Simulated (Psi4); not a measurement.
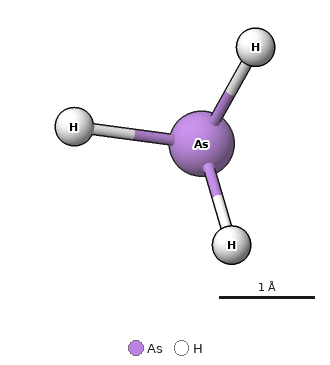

**Figure 1.** The structure as given in the input (ball-and-stick view, seen at a tilt). Bond lengths as drawn: As–H 1.50 Å.

## AsH3: single-point calculation

AsH3, computed with MP2/aug-cc-pVDZ-DK, RHF, sfX2C (Psi4 1.11).

The geometry comes from this level: GFN2-xTB.

Output:
```
Psi4 1.11 release

Relativistic analytic gradients are not implemented yet, re-routing to finite differences.

   => Loading Basis Set <=

    Name: AUG-CC-PVDZ-DK
    Role: ORBITAL
    Keyword: BASIS

         ---------------------------------------------------------
                                   SCF
                              RHF Reference
                        1 Threads,   1525 MiB Core
         ---------------------------------------------------------

  ==> Geometry <==

    Molecular point group: c1
    Full point group: C1

    Geometry (in Angstrom), charge = 0, multiplicity = 1:

       Center              X                  Y                   Z               Mass
    ------------   -----------------  -----------------  -----------------  -----------------
         AS          -0.019335649010    -0.019645015195    -0.019782674432    74.921594570000
         H           -0.019335649010    -0.019645015195     1.476269325568     1.007825032230
         H           -0.019335649010     1.476202559823    -0.003702728295     1.007825032230
         H            1.476081175265     0.003850578538    -0.001924902634     1.007825032230

  Running in c1 symmetry.

  Rotational constants: A =      3.79597  B =      3.78517  C =      3.78198 [cm^-1]
  Rotational constants: A = 113800.43842  B = 113476.68273  C = 113380.87520 [MHz]
  Nuclear repulsion =   35.776756597715760

  Charge       = 0
  Multiplicity = 1
  Electrons    = 36
  Nalpha       = 18
  Nbeta        = 18

  ==> Algorithm <==

  SCF Algorithm Type is PK.
  DIIS enabled.
  MOM disabled.
  Fractional occupation disabled.
  Guess Type is SAD.
  Energy threshold   = 1.00e-08
  Density threshold  = 1.00e-08
  Integral threshold = 1.00e-12

  ==> Primary Basis <==

  Basis Set: AUG-CC-PVDZ-DK
    Blend: AUG-CC-PVDZ-DK
    Number of shells: 29
    Number of basis functions: 63
    Number of Cartesian functions: 66
    Spherical Harmonics?: true
    Max angular momentum: 2

   => Loading Basis Set <=

    Name: (AUG-CC-PVDZ-DK AUX)
    Role: DECON
    Keyword: BASIS_RELATIVISTIC

  ==> Integral Setup <==

  Using in-core PK algorithm.
   Calculation information:
      Number of atoms:                   4
      Number of AO shells:              29
      Number of primitives:            114
      Number of atomic orbitals:        66
      Number of basis functions:        63

      Integral cutoff                 1.00e-12
      Number of threads:                 1

  Performing in-core PK
  Using 4066272 doubles for integral storage.
  We computed 94830 shell quartets total.
  Whereas there are 94830 unique shell quartets.

  ==> DiskJK: Disk-Based J/K Matrices <==

    J tasked:                  Yes
    K tasked:                  Yes
    wK tasked:                  No
    Memory [MiB]:             1144
    Schwarz Cutoff:          1E-12

 OEINTS: Using relativistic (X2C) overlap, kinetic, and potential integrals.
         ------------------------------------------------------------
         Spin-Free X2C Integrals at the One-Electron Level (SFX2C-1e)
         ------------------------------------------------------------

  ==> X2C Options <==

    Computational Basis: AUG-CC-PVDZ-DK
    X2C Basis: (AUG-CC-PVDZ-DK AUX)
    The X2C Hamiltonian will be computed in the X2C Basis

    Comparing only 63 out of 119 elements of H_Dirac

    The 1-norm of |H_X2C - H_Dirac| is: 488.376272927611

    WARNING: The X2C and Dirac Hamiltonians have substatially different eigenvalues!
             This is probably caused by the recontraction of the basis set.

  Minimum eigenvalue in the overlap matrix is 3.2720548448E-04.
  Reciprocal condition number of the overlap matrix is 4.7499437008E-05.
    Using symmetric orthogonalization.

  ==> Pre-Iterations <==

  SCF Guess: Superposition of Atomic Densities via on-the-fly atomic UHF (no occupation information).

   -------------------------
    Irrep   Nso     Nmo
   -------------------------
     A         63      63
   -------------------------
    Total      63      63
   -------------------------

  ==> Iterations <==

                        Total Energy        Delta E     RMS |[F,P]|

   @RHF iter SAD: -2256.93348309480052   -2.25693e+03   0.00000e+00
   @RHF iter   1: -2260.09219456119672   -3.15871e+00   1.77580e-02 DIIS/ADIIS
   @RHF iter   2: -2260.58199684808642   -4.89802e-01   7.18536e-03 DIIS/ADIIS
   @RHF iter   3: -2260.65523154575885   -7.32347e-02   5.23097e-04 DIIS/ADIIS
   @RHF iter   4: -2260.65700036244380   -1.76882e-03   1.32821e-04 DIIS/ADIIS
   @RHF iter   5: -2260.65715682684322   -1.56464e-04   2.18469e-05 DIIS
   @RHF iter   6: -2260.65716001786723   -3.19102e-06   2.69951e-06 DIIS
   @RHF iter   7: -2260.65716006374350   -4.58763e-08   3.96955e-07 DIIS
   @RHF iter   8: -2260.65716006466755   -9.24047e-10   6.13190e-08 DIIS
   @RHF iter   9: -2260.65716006469347   -2.59206e-11   1.17630e-08 DIIS
   @RHF iter  10: -2260.65716006469393   -4.54747e-13   1.79810e-09 DIIS
  Energy and wave function converged.

  ==> Post-Iterations <==

    Orbital Energies [Eh]
    ---------------------

    Doubly Occupied:

       1A   -438.918582     2A    -57.769181     3A    -50.483762
       4A    -50.483760     5A    -50.483196     6A     -8.268764
       7A     -5.931735     8A     -5.931733     9A     -5.928214
      10A     -2.063074    11A     -2.063066    12A     -2.058677
      13A     -2.058668    14A     -2.055583    15A     -0.851335
      16A     -0.491200    17A     -0.490545    18A     -0.389848

    Virtual:

      19A      0.033871    20A      0.075746    21A      0.075818
      22A      0.085616    23A      0.085732    24A      0.092684
      25A      0.161289    26A      0.195112    27A      0.195374
      28A      0.258230    29A      0.258331    30A      0.259327
      31A      0.342937    32A      0.404075    33A      0.404223
      34A      0.449898    35A      0.449949    36A      0.463907
      37A      0.464240    38A      0.469445    39A      0.481798
      40A      0.525796    41A      0.599931    42A      0.600035
      43A      0.815769    44A      0.816358    45A      0.853861
      46A      0.891152    47A      0.891287    48A      0.895748
      49A      0.956165    50A      1.049064    51A      1.049285
      52A      1.284678    53A      1.297287    54A      1.297560
      55A      1.779044    56A      1.790407    57A      1.791144
      58A      1.978517    59A      1.978676    60A      1.999311
      61A      2.293188    62A      2.295333    63A      2.325729

    Final Occupation by Irrep:
              A
    DOCC [    18 ]
    NA   [    18 ]
    NB   [    18 ]

  @RHF Final Energy: -2260.65716006469393

   => Energetics <=

    Nuclear Repulsion Energy =             35.7767565977157602
    One-Electron Energy =               -3219.4259907423843288
    Two-Electron Energy =                 922.9920740799748273
    Total Energy =                      -2260.6571600646939260

Computation Completed

Properties will be evaluated at   0.000000,   0.000000,   0.000000 [a0]

Properties computed using the SCF density matrix

 Multipole Moments:

 ------------------------------------------------------------------------------------
     Multipole            Electronic (a.u.)      Nuclear  (a.u.)        Total (a.u.)
 ------------------------------------------------------------------------------------

 L = 1.  Multiply by 2.5417464519 to convert [e a0] to [Debye]
 Dipole X            :         -1.4506870            1.5105213            0.0598344
 Dipole Y            :         -1.4737436            1.5346893            0.0609458
 Dipole Z            :         -1.4830686            1.5454434            0.0623749
 Magnitude           :                                                    0.1057599

 ------------------------------------------------------------------------------------

	total time  =          7 seconds =       0.12 minutes

  //>>>>>>>>>>>>>>>>>>>>>>>>>>>>>>>>>>>//
  //               DFMP2               //
  //<<<<<<<<<<<<<<<<<<<<<<<<<<<<<<<<<<<//

   => Loading Basis Set <=

    Name: (AUG-CC-PVDZ-DK AUX)
    Role: RIFIT
    Keyword: DF_BASIS_MP2

	 --------------------------------------------------------
	                          DF-MP2
	      2nd-Order Density-Fitted Moller-Plesset Theory
	              RMP2 Wavefunction,   1 Threads

	 --------------------------------------------------------

   => Auxiliary Basis Set <=

  Basis Set: (AUG-CC-PVDZ-DK AUX)
    Blend: DEF2-QZVPP-RI
    Number of shells: 106
    Number of basis functions: 466
    Number of Cartesian functions: 656
    Spherical Harmonics?: true
    Max angular momentum: 6

	 --------------------------------------------------------
	                 NBF =    63, NAUX =   466
	 --------------------------------------------------------
	   CLASS    FOCC     OCC    AOCC    AVIR     VIR    FVIR
	   PAIRS       0      18      18      45      45       0
	 --------------------------------------------------------

	-----------------------------------------------------------
	 ==================> DF-MP2 Energies <====================
	-----------------------------------------------------------
	 Reference Energy          =   -2260.6571600646939260 [Eh]
	 Singles Energy            =      -0.0000000000000000 [Eh]
	 Same-Spin Energy          =      -0.0371463815229336 [Eh]
	 Opposite-Spin Energy      =      -0.1326557266711530 [Eh]
	 Correlation Energy        =      -0.1698021081940866 [Eh]
	 Total Energy              =   -2260.8269621728882157 [Eh]
	-----------------------------------------------------------
	 ================> DF-SCS-MP2 Energies <==================
	-----------------------------------------------------------
	 SCS Same-Spin Scale       =       0.3333333333333333 [-]
	 SCS Opposite-Spin Scale   =       1.2000000000000000 [-]
	 SCS Same-Spin Energy      =      -0.0123821271743112 [Eh]
	 SCS Opposite-Spin Energy  =      -0.1591868720053836 [Eh]
	 SCS Correlation Energy    =      -0.1715689991796948 [Eh]
	 SCS Total Energy          =   -2260.8287290638736522 [Eh]
	-----------------------------------------------------------

	total time  =          0 seconds =       0.00 minutes

  Variable Map:
  ----------------------------------------------------------------------------
  "CURRENT CORRELATION ENERGY"           =>      -0.169802108194
  "CURRENT ENERGY"                       =>   -2260.826962172888
  "CURRENT REFERENCE ENERGY"             =>   -2260.657160064694
  "CUSTOM SCS-MP2 CORRELATION ENERGY"    =>      -0.171568999180
  "CUSTOM SCS-MP2 TOTAL ENERGY"          =>   -2260.828729063874
  "DD SOLVATION ENERGY"                  =>       0.000000000000
  "HF KINETIC ENERGY"                    =>    2315.616028334494
  "HF POTENTIAL ENERGY"                  =>   -4576.273188399187
  "HF TOTAL ENERGY"                      =>   -2260.657160064694
  "HF VIRIAL RATIO"                      =>       1.976265983826
  "MP2 CORRELATION ENERGY"               =>      -0.169802108194
  "MP2 DOUBLES ENERGY"                   =>      -0.169802108194
  "MP2 OPPOSITE-SPIN CORRELATION ENERGY" =>      -0.132655726671
  "MP2 SAME-SPIN CORRELATION ENERGY"     =>      -0.037146381523
  "MP2 SINGLES ENERGY"                   =>      -0.000000000000
  "MP2 TOTAL ENERGY"                     =>   -2260.826962172888
  "NUCLEAR REPULSION ENERGY"             =>      35.776756597716
  "ONE-ELECTRON ENERGY"                  =>   -3219.425990742384
  "PCM POLARIZATION ENERGY"              =>       0.000000000000
  "PE ENERGY"                            =>       0.000000000000
  "SCF ITERATION ENERGY"                 =>   -2260.657160064694
  "SCF ITERATIONS"                       =>      10.000000000000
  "SCF TOTAL ENERGY"                     =>   -2260.657160064694
  "SCS-MP2 CORRELATION ENERGY"           =>      -0.171568999180
  "SCS-MP2 TOTAL ENERGY"                 =>   -2260.828729063874
  "TWO-ELECTRON ENERGY"                  =>     922.992074079975

  Array Variable Map:
  ----------------------------------------------------------------------------
  "CURRENT DIPOLE"                       =>       0.059834355179 ... 0.062374850602 1 by 3
  "SCF DIPOLE"                           =>       0.059834355179 ... 0.062374850602 1 by 3
  "SCF TOTAL ENERGIES"                   =>   -2256.933483094801 ... -2260.657160064694 1 by 11

    Psi4 run time: 0:00:07.15
```

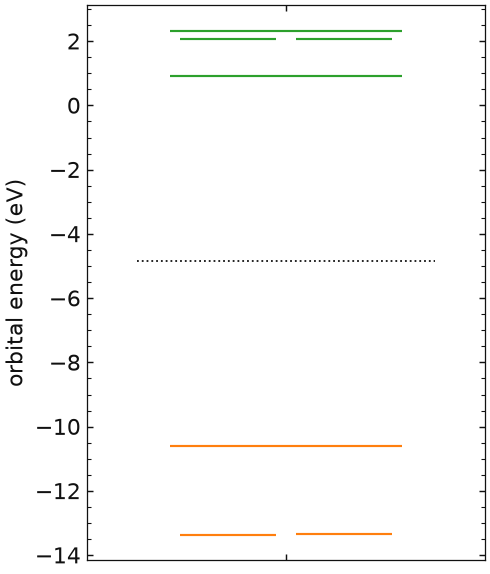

**Figure 2.** Orbital energies near the frontier (SCF reference); the dotted line parts filled from empty levels, and levels within 0.02 eV of each other stand side by side. Highest filled −10.61 eV, lowest empty 0.92 eV, 11.53 eV apart.

This output came from the following input.

Input (job.inp):
```
memory 1.6 GB

molecule system {
  0 1
  As
  H 1 1.496052
  H 1 1.495934 2 89.38411
  H 1 1.495708 3 89.09262 2 -89.32554
  symmetry c1
  no_reorient
  no_com
}

set {
  basis        aug-cc-pVDZ-DK
  scf_type     pk
  mp2_type     df
  relativistic x2c
}

energy_value = energy("mp2")
print_variables()
```

Launched with:
```bash
psi4 -n 1 job.inp job.out
```

Key numbers:

- outcome: converged
- total energy: −2260.826962 hartree
- SCF energy: −2260.657160 hartree
- MP2 energy: −2260.826962 hartree
- correlation energy: −0.169802 hartree
- basis functions: 63
- HOMO of the SCF reference: −10.61 eV
- LUMO of the SCF reference: 0.92 eV
- hardware: 1 thread of Intel Xeon @ 2.90GHz (Ice Lake), 16 GiB of memory available, shared host
- wall time: 8.4 s
- peak memory: 0.41 GiB
